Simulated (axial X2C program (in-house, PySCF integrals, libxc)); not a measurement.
PtSi⁺: relativistic diatomic calculation

PtSi⁺, single determinant with Ω = 1/2. Level asked for: PBE0, two-component X2C with atomic mean-field Coulomb and Gaunt terms, Pt dyall-cv3z, Si dyall-v3z (cores contracted) (axial X2C program (in-house, PySCF integrals, libxc)).

## Input
```
{"zs": [78, 14], "q": 1, "bas": ["dyall-cv3z", "dyall-v3z"], "levels": ["PBE0", "HF", "LDA"], "cc": true, "r0": 2.39, "thr": -2.0, "nmax": 90, "npts": 10, "nst": 2, "ntry": 6}
```

The line is the task of a batch: nuclear charges, charge, bases, the levels to run, a first guess of the distance and further settings. This report covers PBE0 with spin-orbit coupling. The log is that of the reference distance 2.102 Å, started from orbitals converged before.

Hardware: 1 thread of Arm Neoverse V1, 24 GiB of memory available, shared host.

The run was one of a batch that the task file lists, launched with:
```bash
python <driver script> task.json out
```

## Log
```
two-component X2C + atomic mean field  PBE0
basis functions 224  fitting functions 1158  grid points 5079
iter        total energy     max residual
   1     -18707.040628111     5.87e-05
   2     -18707.040628151     5.25e-05
   3     -18707.040628172     4.71e-05
   4     -18707.040628186     2.61e-05
   5     -18707.040628189     4.64e-06
converged
one-electron -26161.50634523  Coulomb 7578.25137799  exact exchange -93.93765595  xc functional -287.83050621  nuclear repulsion 274.91033032  atomic mean-field constant -16.92782909
```

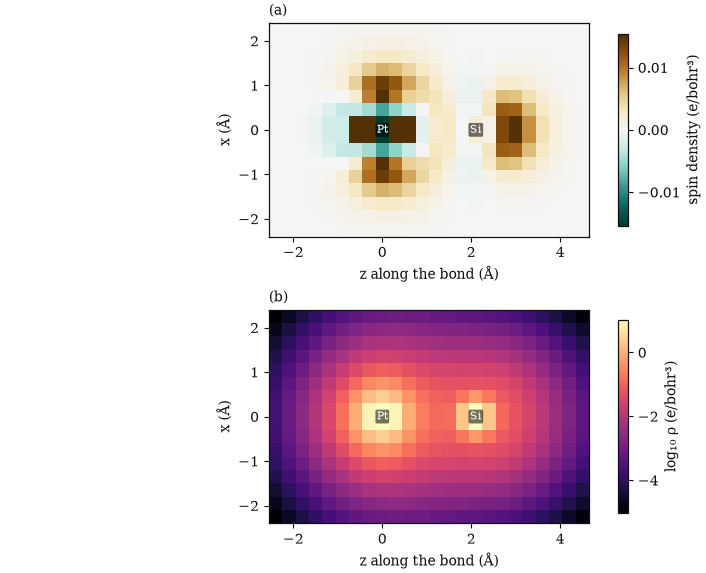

Fig. 1: (a) spin density; (b) electron density on a logarithmic scale, in a plane that holds the axis, at 2.10 Å, on points 0.3 Å apart (one half computed, the other mirrored); the structure near the nuclei is finer than these points.

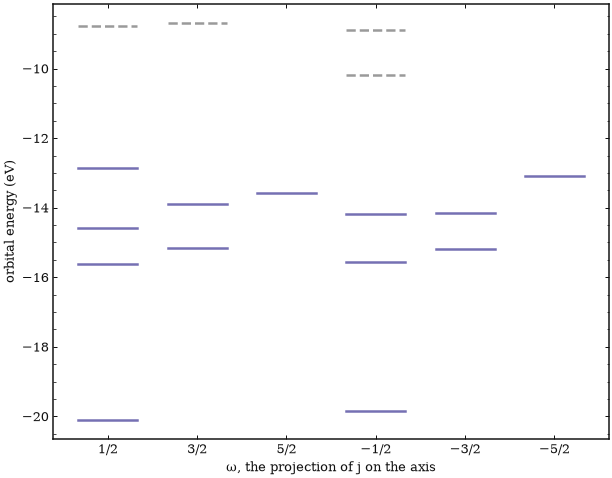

Fig. 2: Orbital energies near the frontier at 2.10 Å, filled (solid) and empty (dashed). The highest filled spinor (1/2; 42 % Si p, 40 % Pt s) lies at −12.86 eV, the lowest empty one (−1/2; 40 % Pt s, 37 % Si p) at −10.19 eV.

## Outcome

- outcome: not converged in a step after the SCF shown
- wall time: 22 s
- peak memory: 0.86 GiB

## Diagnosis

The SCF whose log is shown converged, but a later step did not. The run therefore gave no full result.
